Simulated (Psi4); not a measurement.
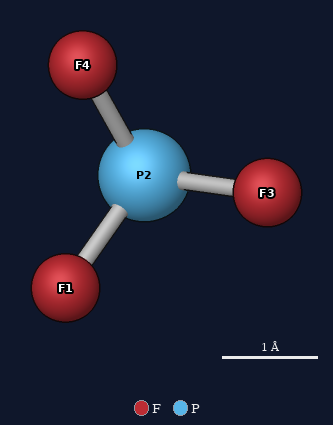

**Figure 1.** The input geometry (ball-and-stick view, seen on its broad side; atoms are numbered from 1 in the order of the input). Bond lengths as drawn: F–P 1.57 Å.

Single-point calculation of PF3

System: PF3.
Method: PBE/aug-cc-pVDZ, RKS (Psi4 1.11).

The geometry comes from this level: PBE0-D4/def2-TZVP.

**Input file (f3p.dat)**
```
memory 1600 MB

molecule {
  F      0.834400    -0.663200     0.874500
  P     -0.297500     0.314600     0.392300
  F     -1.061900    -0.696500    -0.536900
  F      0.525000     1.045200    -0.730000
  symmetry c1
}

set {
  puream true
  scf_type df
  dft_radial_points 99
  dft_spherical_points 590
  df_basis_scf cc-pvdz-jkfit
}

e = energy("pbe/aug-cc-pVDZ")
print_variables()
```

Run on 1 thread of Intel Xeon (Granite Rapids), 12 GiB of memory available, shared host.

Launched with:
```bash
psi4 -i f3p.dat -o f3p.out -n 1
```

**Output**
```
Psi4 1.11 release

   => Loading Basis Set <=

    Name: AUG-CC-PVDZ
    Role: ORBITAL
    Keyword: BASIS

         ---------------------------------------------------------
                                   SCF
                              RKS Reference
                        1 Threads,   1525 MiB Core
         ---------------------------------------------------------

  ==> Geometry <==

    Molecular point group: c1
    Full point group: C1

    Geometry (in Angstrom), charge = 0, multiplicity = 1:

       Center              X                  Y                   Z               Mass
    ------------   -----------------  -----------------  -----------------  -----------------
         F            0.874899157753    -0.706048605211     0.821117161124    18.998403162730
         P           -0.257000842247     0.271751394789     0.338917161124    30.973761998420
         F           -1.021400842247    -0.739348605211    -0.590282838876    18.998403162730
         F            0.565499157753     1.002351394789    -0.783382838876    18.998403162730

  Running in c1 symmetry.

  Rotational constants: A =      0.25828  B =      0.25827  C =      0.15876 [cm^-1]
  Rotational constants: A =   7743.11269  B =   7742.64727  C =   4759.56530 [MHz]
  Nuclear repulsion =  190.762092500676346

  Charge       = 0
  Multiplicity = 1
  Electrons    = 42
  Nalpha       = 21
  Nbeta        = 21

  ==> Algorithm <==

  SCF Algorithm Type is DF.
  DIIS enabled.
  MOM disabled.
  Fractional occupation disabled.
  Guess Type is SAD.
  Energy threshold   = 1.00e-06
  Density threshold  = 1.00e-06
  Integral threshold = 1.00e-12

  ==> Primary Basis <==

  Basis Set: AUG-CC-PVDZ
    Blend: AUG-CC-PVDZ
    Number of shells: 38
    Number of basis functions: 96
    Number of Cartesian functions: 104
    Spherical Harmonics?: true
    Max angular momentum: 2

  ==> DFT Potential <==

   => LibXC <=

    Version 7.1.2

   => Composite Functional: PBE <=

    PBE GGA Exchange-Correlation Functional

    Deriv               =              1
    GGA                 =           TRUE
    Meta                =          FALSE

    Exchange Hybrid     =          FALSE
    MP2 Hybrid          =          FALSE

   => Exchange Functionals <=

    1.0000     XC_GGA_X_PBE

   => Correlation Functionals <=

    1.0000     XC_GGA_C_PBE

   => LibXC Density Thresholds  <==

    XC_GGA_C_PBE:  1.00E-12
    XC_GGA_X_PBE:  1.00E-15

   => Molecular Quadrature <=

    Radial Scheme          =       TREUTLER
    Pruning Scheme         =           NONE
    Nuclear Scheme         =       TREUTLER

    Blocking Scheme        =         OCTREE
    BS radius alpha        =              1
    Pruning alpha          =              1
    Radial Points          =             99
    Spherical Points       =            590
    Total Points           =         228485
    Total Blocks           =           1723
    Max Points             =            256
    Max Functions          =             96
    Weights Tolerance      =       1.00E-15

   => Loading Basis Set <=

    Name: CC-PVDZ-JKFIT
    Role: JKFIT
    Keyword: DF_BASIS_SCF

  ==> Integral Setup <==

  DFHelper Memory: AOs need 0.024 GiB; user supplied 0.558 GiB.
  SCF_SUBTYPE=INCORE selected. In-core MEM_DF algorithm will be used.
  Using in-core AOs.

  ==> MemDFJK: Density-Fitted J/K Matrices <==

    J tasked:                   Yes
    K tasked:                    No
    wK tasked:                   No
    Memory [MiB]:               571
    Algorithm:                 Core
    Schwarz Cutoff:           1E-12
    Mask sparsity (%):       0.0000
    Fitting Condition:        1E-10

   => Auxiliary Basis Set <=

  Basis Set: CC-PVDZ-JKFIT
    Blend: CC-PVDZ-JKFIT
    Number of shells: 108
    Number of basis functions: 322
    Number of Cartesian functions: 373
    Spherical Harmonics?: true
    Max angular momentum: 3

  Cached 100.0% of DFT collocation blocks in 0.560 [GiB].

  Minimum eigenvalue in the overlap matrix is 2.4435577820E-03.
  Reciprocal condition number of the overlap matrix is 4.1092429632E-04.
    Using symmetric orthogonalization.

  ==> Pre-Iterations <==

  SCF Guess: Superposition of Atomic Densities via on-the-fly atomic UHF (no occupation information).

   -------------------------
    Irrep   Nso     Nmo
   -------------------------
     A         96      96
   -------------------------
    Total      96      96
   -------------------------

  ==> Iterations <==

                           Total Energy        Delta E     RMS |[F,P]|

   @DF-RKS iter SAD:  -640.42627156680385   -6.40426e+02   0.00000e+00
   @DF-RKS iter   1:  -640.46375927922031   -3.74877e-02   6.06755e-03 DIIS/ADIIS
   @DF-RKS iter   2:  -640.14040297033580    3.23356e-01   1.20377e-02 DIIS/ADIIS
   @DF-RKS iter   3:  -640.56865788755078   -4.28255e-01   5.99319e-04 DIIS/ADIIS
   @DF-RKS iter   4:  -640.57040375307668   -1.74587e-03   1.30285e-04 DIIS/ADIIS
   @DF-RKS iter   5:  -640.57047164269272   -6.78896e-05   2.76962e-05 DIIS
   @DF-RKS iter   6:  -640.57047480381868   -3.16113e-06   4.21299e-06 DIIS
   @DF-RKS iter   7:  -640.57047484732163   -4.35030e-08   1.61370e-06 DIIS
   @DF-RKS iter   8:  -640.57047485397663   -6.65500e-09   6.85792e-07 DIIS
  Energy and wave function converged.

  ==> Post-Iterations <==

   Electrons on quadrature grid:
      Ntotal   =   41.9999982934 ; deviation = -1.707e-06

    Orbital Energies [Eh]
    ---------------------

    Doubly Occupied:

       1A    -76.500085     2A    -24.327398     3A    -24.327392
       4A    -24.327378     5A     -6.468295     6A     -4.688278
       7A     -4.688278     8A     -4.679900     9A     -1.192668
      10A     -1.139719    11A     -1.139699    12A     -0.621913
      13A     -0.512677    14A     -0.512670    15A     -0.474736
      16A     -0.434854    17A     -0.434847    18A     -0.396639
      19A     -0.396629    20A     -0.383360    21A     -0.289656

    Virtual:

      22A     -0.048055    23A     -0.048051    24A      0.007364
      25A      0.017686    26A      0.050522    27A      0.050523
      28A      0.105307    29A      0.134167    30A      0.134168
      31A      0.153802    32A      0.153803    33A      0.158940
      34A      0.202593    35A      0.233383    36A      0.233384
      37A      0.237034    38A      0.253712    39A      0.262692
      40A      0.262695    41A      0.292814    42A      0.335191
      43A      0.335197    44A      0.371522    45A      0.371523
      46A      0.525827    47A      0.640244    48A      0.640245
      49A      0.666674    50A      0.666675    51A      0.674616
      52A      0.800012    53A      0.818179    54A      0.818213
      55A      0.956564    56A      1.032134    57A      1.032150
      58A      1.061336    59A      1.124572    60A      1.124580
      61A      1.245502    62A      1.245505    63A      1.254721
      64A      1.260632    65A      1.263110    66A      1.263117
      67A      1.361480    68A      1.361482    69A      1.398972
      70A      1.437603    71A      1.437621    72A      1.468296
      73A      1.591500    74A      1.591510    75A      1.646400
      76A      1.778438    77A      1.778441    78A      1.904701
      79A      2.780233    80A      2.780295    81A      2.785167
      82A      4.205581    83A      4.222051    84A      4.222058
      85A      4.287168    86A      4.322792    87A      4.322797
      88A      4.343938    89A      4.362343    90A      4.362358
      91A      4.421570    92A      4.421581    93A      4.472167
      94A      4.560905    95A      4.576622    96A      4.576629

    Final Occupation by Irrep:
              A
    DOCC [    21 ]
    NA   [    21 ]
    NB   [    21 ]

  @DF-RKS Final Energy:  -640.57047485397663

   => Energetics <=

    Nuclear Repulsion Energy =            190.7620925006763457
    One-Electron Energy =               -1268.2456632595344672
    Two-Electron Energy =                 491.1451766535918182
    DFT Exchange-Correlation Energy =     -54.2320807487102172
    Empirical Dispersion Energy =           0.0000000000000000
    VV10 Nonlocal Energy =                  0.0000000000000000
    Total Energy =                       -640.5704748539766342

Computation Completed

Properties will be evaluated at   0.000000,   0.000000,   0.000000 [a0]

Properties computed using the SCF density matrix

 Multipole Moments:

 ------------------------------------------------------------------------------------
     Multipole            Electronic (a.u.)      Nuclear  (a.u.)        Total (a.u.)
 ------------------------------------------------------------------------------------

 L = 1.  Multiply by 2.5417464519 to convert [e a0] to [Debye]
 Dipole X            :         -0.0229055           -0.1588038           -0.1817094
 Dipole Y            :          0.0243796            0.1679184            0.1922980
 Dipole Z            :          0.0304095            0.2094209            0.2398304
 Magnitude           :                                                    0.3570930

 ------------------------------------------------------------------------------------

	total time  =          5 seconds =       0.08 minutes

  Variable Map:
  ----------------------------------------------------------------------------
  "CURRENT ENERGY"              =>    -640.570474853977
  "CURRENT REFERENCE ENERGY"    =>    -640.570474853977
  "DD SOLVATION ENERGY"         =>       0.000000000000
  "DFT FUNCTIONAL TOTAL ENERGY" =>    -640.570474853977
  "DFT TOTAL ENERGY"            =>    -640.570474853977
  "DFT VV10 ENERGY"             =>       0.000000000000
  "DFT XC ENERGY"               =>     -54.232080748710
  "GRID ELECTRONS ALPHA"        =>      20.999999146712
  "GRID ELECTRONS BETA"         =>      20.999999146712
  "GRID ELECTRONS TOTAL"        =>      41.999998293424
  "NUCLEAR REPULSION ENERGY"    =>     190.762092500676
  "ONE-ELECTRON ENERGY"         =>   -1268.245663259534
  "PCM POLARIZATION ENERGY"     =>       0.000000000000
  "PE ENERGY"                   =>       0.000000000000
  "SCF ITERATION ENERGY"        =>    -640.570474853977
  "SCF ITERATIONS"              =>       8.000000000000
  "SCF TOTAL ENERGY"            =>    -640.570474853977
  "TWO-ELECTRON ENERGY"         =>     491.145176653592
  "XC GRID RADIAL POINTS"       =>      99.000000000000
  "XC GRID SPHERICAL POINTS"    =>     590.000000000000
  "XC GRID TOTAL POINTS"        =>  228485.000000000000

  Array Variable Map:
  ----------------------------------------------------------------------------
  "CURRENT DIPOLE"              =>      -0.181709363768 ... 0.239830372883 1 by 3
  "SCF DIPOLE"                  =>      -0.181709363768 ... 0.239830372883 1 by 3
  "SCF TOTAL ENERGIES"          =>    -640.426271566804 ... -640.570474853977 1 by 9

    Psi4 run time: 0:00:04.74
```

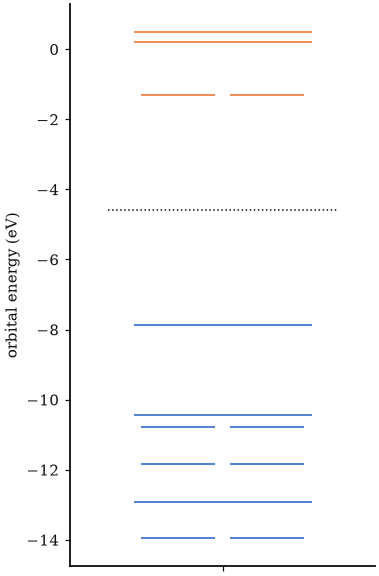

**Figure 2.** Orbital energies near the frontier; the dotted line parts filled from empty levels, and levels within 0.02 eV of each other stand side by side. Highest filled −7.88 eV, lowest empty −1.31 eV, 6.57 eV apart.

**Key numbers**

| quantity | value |
| --- | --- |
| outcome | converged |
| total energy | −640.570475 hartree |
| basis functions | 96 |
| HOMO | −7.88 eV |
| LUMO | −1.31 eV |
| dipole moment | 0.91 D |
| wall time | 5.7 s |
| peak memory | 0.85 GiB |
